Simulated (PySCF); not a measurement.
# Property calculation, with input and output: GeNH3

The run: property calculation of GeNH3, SMILES [NH2][GeH]. Method and program: HF/pcSseg-1, RHF, dispersion D3(0) (PySCF 2.14.0).

The geometry comes from this level: PBE0-D4/def2-TZVP.

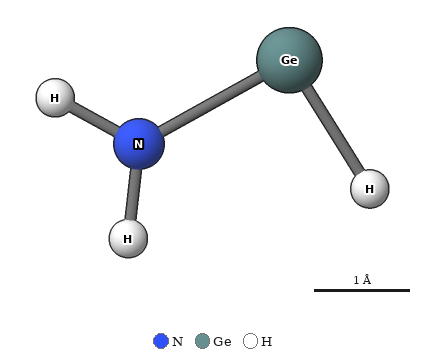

Figure 1. The structure as given in the input (ball-and-stick view, seen on its broad side). Sticks mark near contacts. Bond lengths as drawn: Ge–H 1.60 Å, Ge–N 1.82 Å and H–N 1.01 Å.

## Input file (input.py)
```python
# [NH2][GeH]
import numpy
from pyscf import gto, scf, lo

mol = gto.Mole()
mol.atom = '''
N
Ge 1 1.81556
H 1 1.0075 2 121.87779
H 1 1.00715 3 112.4737 2 -179.99527
H 2 1.601587 1 92.63576 4 -0.0344
'''
mol.max_memory = 1860
mol.basis = 'pcsseg-1'
mol.verbose = 3
mol.build()

calc0 = scf.RHF(mol)
calc0.disp = 'd3zero'
calc0.kernel()

energy = calc0.e_tot
print(f'total energy: {energy:.8f} hartree')
calc0.analyze()
quad = calc0.quad_moment()
occ = calc0.mo_coeff[:, calc0.mo_occ > 0]
iaos = lo.vec_lowdin(lo.iao.iao(mol, occ), calc0.get_ovlp())
c = iaos.T @ calc0.get_ovlp() @ occ
pop_iao, q_iao = scf.hf.mulliken_pop(lo.iao.reference_mol(mol), (c * calc0.mo_occ[calc0.mo_occ > 0]) @ c.T, numpy.eye(c.shape[0]), verbose=0)
print('IAO charges', numpy.round(q_iao, 4))
```

Hardware: 1 thread of Intel Xeon (Granite Rapids), 64 GiB of memory available, shared host.

Launch command:
```bash
OMP_NUM_THREADS=1 python input.py
```

## Output
```
converged SCF energy = -2131.29748845483
total energy: -2131.29748845 hartree
**** MO energy ****
MO #1   energy= -405.127018105057  occ= 2
MO #2   energy= -52.0340610675159  occ= 2
MO #3   energy= -46.1642832936369  occ= 2
MO #4   energy= -46.1628600149411  occ= 2
MO #5   energy= -46.1622473237449  occ= 2
MO #6   energy= -15.5462606932555  occ= 2
MO #7   energy= -7.13726389312873  occ= 2
MO #8   energy= -5.1378925804493   occ= 2
MO #9   energy= -5.13363044909655  occ= 2
MO #10  energy= -5.13021158475107  occ= 2
MO #11  energy= -1.61847141165425  occ= 2
MO #12  energy= -1.61575151899605  occ= 2
MO #13  energy= -1.61112705280854  occ= 2
MO #14  energy= -1.61071134567688  occ= 2
MO #15  energy= -1.60454183187219  occ= 2
MO #16  energy= -1.1282839097083   occ= 2
MO #17  energy= -0.684030703516554 occ= 2
MO #18  energy= -0.661781001720401 occ= 2
MO #19  energy= -0.485494340527492 occ= 2
MO #20  energy= -0.415376443412566 occ= 2
MO #21  energy= -0.330399969786788 occ= 2
MO #22  energy= 0.0538960458903003 occ= 0
MO #23  energy= 0.134455916782689  occ= 0
MO #24  energy= 0.19749539026617   occ= 0
MO #25  energy= 0.225152731862656  occ= 0
MO #26  energy= 0.237521213148189  occ= 0
MO #27  energy= 0.359391608377892  occ= 0
MO #28  energy= 0.451439581465434  occ= 0
MO #29  energy= 0.457415549616675  occ= 0
MO #30  energy= 0.467144369380462  occ= 0
MO #31  energy= 0.536679188942695  occ= 0
MO #32  energy= 0.574551927382026  occ= 0
MO #33  energy= 0.597696391019326  occ= 0
MO #34  energy= 0.667599239900299  occ= 0
MO #35  energy= 0.768314973641933  occ= 0
MO #36  energy= 0.794462922156153  occ= 0
MO #37  energy= 0.888701931061691  occ= 0
MO #38  energy= 0.889417458418905  occ= 0
MO #39  energy= 0.947320530561106  occ= 0
MO #40  energy= 1.00135918317706   occ= 0
MO #41  energy= 1.18178985346054   occ= 0
MO #42  energy= 1.43223577090379   occ= 0
MO #43  energy= 1.77087223656372   occ= 0
MO #44  energy= 1.86810835407903   occ= 0
MO #45  energy= 1.91915135506682   occ= 0
MO #46  energy= 1.92334851031879   occ= 0
MO #47  energy= 1.93201018876124   occ= 0
MO #48  energy= 1.94932455359912   occ= 0
MO #49  energy= 2.10549912040557   occ= 0
MO #50  energy= 2.29439434885753   occ= 0
MO #51  energy= 2.34481383663491   occ= 0
MO #52  energy= 2.34642815534227   occ= 0
MO #53  energy= 2.37555899694905   occ= 0
MO #54  energy= 2.63227450769604   occ= 0
MO #55  energy= 2.64449747554547   occ= 0
MO #56  energy= 2.81215844027075   occ= 0
MO #57  energy= 2.82614299241745   occ= 0
MO #58  energy= 2.95056172991871   occ= 0
MO #59  energy= 3.254103721582     occ= 0
MO #60  energy= 3.68922742509929   occ= 0
MO #61  energy= 3.76180993363607   occ= 0
MO #62  energy= 4.85960642397265   occ= 0
MO #63  energy= 5.36569351647358   occ= 0
MO #64  energy= 5.67390141520627   occ= 0
MO #65  energy= 5.86005659320867   occ= 0
MO #66  energy= 6.02076412458648   occ= 0
MO #67  energy= 6.07099449199919   occ= 0
MO #68  energy= 32.1830716769505   occ= 0
MO #69  energy= 32.2885631823216   occ= 0
MO #70  energy= 32.3667414396697   occ= 0
MO #71  energy= 144.815799310805   occ= 0
MO #72  energy= 144.892351461592   occ= 0
MO #73  energy= 144.952449779021   occ= 0
 ** Mulliken atomic charges  **
charge of    0N =     -0.66342
charge of    1Ge =      0.38104
charge of    2H =      0.21561
charge of    3H =      0.21768
charge of    4H =     -0.15092
Dipole moment(X, Y, Z, Debye): -1.40066,  0.00037,  0.01120
Traceless quadrupole moment (Debye*A):

IAO charges [-0.7896  0.4561  0.2557  0.2578 -0.1798]
```

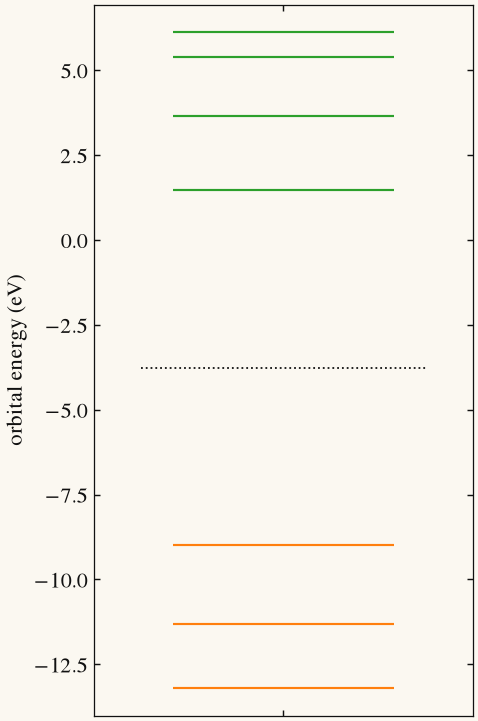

Figure 2. Orbital energies near the frontier; the dotted line parts filled from empty levels, and levels within 0.02 eV of each other stand side by side. Highest filled −8.99 eV, lowest empty 1.47 eV, 10.46 eV apart.

## Results in brief

```csv
quantity,value
outcome,converged
total energy,−2131.297488 hartree
dispersion energy,−0.000723 hartree
basis functions,73
HOMO,−8.99 eV
LUMO,1.47 eV
dipole moment,1.40 D
wall time,0.94 s
peak memory,0.16 GiB
```
